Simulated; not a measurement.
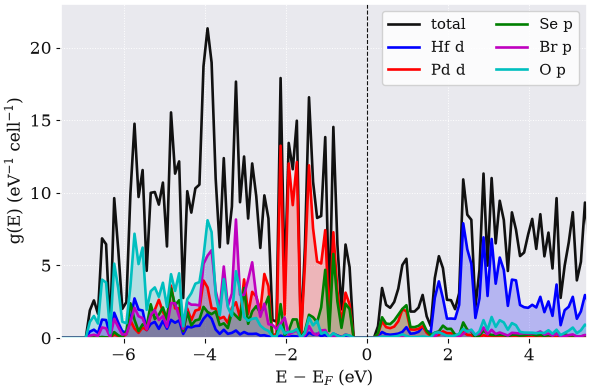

Density of states. Energies are counted from the Fermi level. The partial curves are projected on Löwdin-orthogonalised atomic shells.

System: Hf2Pd2Se2O3Br2, space group Cm, 11 atoms in the primitive cell.

```cif
data_structure
_symmetry_space_group_name_H-M 'Cm'
_symmetry_Int_Tables_number 8
_cell_length_a 15.3544
_cell_length_b 3.4194
_cell_length_c 13.2076
_cell_angle_alpha 90.000
_cell_angle_beta 107.626
_cell_angle_gamma 90.000
_cell_volume 660.89
loop_
_atom_site_label
_atom_site_type_symbol
_atom_site_symmetry_multiplicity
_atom_site_Wyckoff_symbol
_atom_site_fract_x
_atom_site_fract_y
_atom_site_fract_z
_atom_site_occupancy
Hf1 Hf 2 a 0.44514 0.50000 0.06144 1
Hf2 Hf 2 a 0.10628 0.50000 0.28309 1
Pd1 Pd 2 a 0.17920 0.00000 0.50964 1
Pd2 Pd 2 a 0.32286 0.00000 0.74307 1
Se1 Se 2 a 0.42232 0.50000 0.84565 1
Se2 Se 2 a 0.28991 0.50000 0.58800 1
Br1 Br 2 a 0.08645 0.50000 0.04520 1
Br2 Br 2 a 0.24604 0.00000 0.28651 1
O1 O 2 a 0.09701 0.50000 0.42127 1
O2 O 2 a 0.38554 0.00000 0.07302 1
O3 O 2 a 0.03094 0.00000 0.22169 1
```

PBE, built-in PAW, no spin polarisation, no spin-orbit coupling, 8×8×2 k mesh in the self-consistent step, 420 eV cutoff, Fermi-Dirac smearing of 0.05 eV.

> Is there a gap at the Fermi level, and how wide?

There is a gap; over the k points computed it is 0.84 eV.

> Where is the centre of the Pd d band?

Over the range shown, the centre of the Pd d weight lies 2.1 eV below the Fermi level, and about 90 % of the shell is filled.

> Which states form the band edges?

By projected weight, the top eV of the valence band is Pd d (58 %) and Se p (31 %); the bottom eV of the conduction band is Se p (43 %), Pd d (34 %) and Hf d (14 %).

The density of states comes from the program's own step for it, whose mesh and broadening can differ from those of the self-consistent step. Spin-orbit coupling is left out, which matters for Hf, Br and Se. LDA, GGA and most meta-GGA functionals understate gaps. The cell was built by a generator and needn't be a form met in nature.

Time and hardware: the run behind this (11 atoms in its input) took 1.7 min on 8 threads of Arm Neoverse V2, with a peak memory of 3.2 GiB. Command: `dft run input.yaml --threads 8 --pin off --max-ram 20480MiB --backend cpu --events-out ev --progress --plain --runs-dir out`. The host was shared with other jobs. The program was a development build.
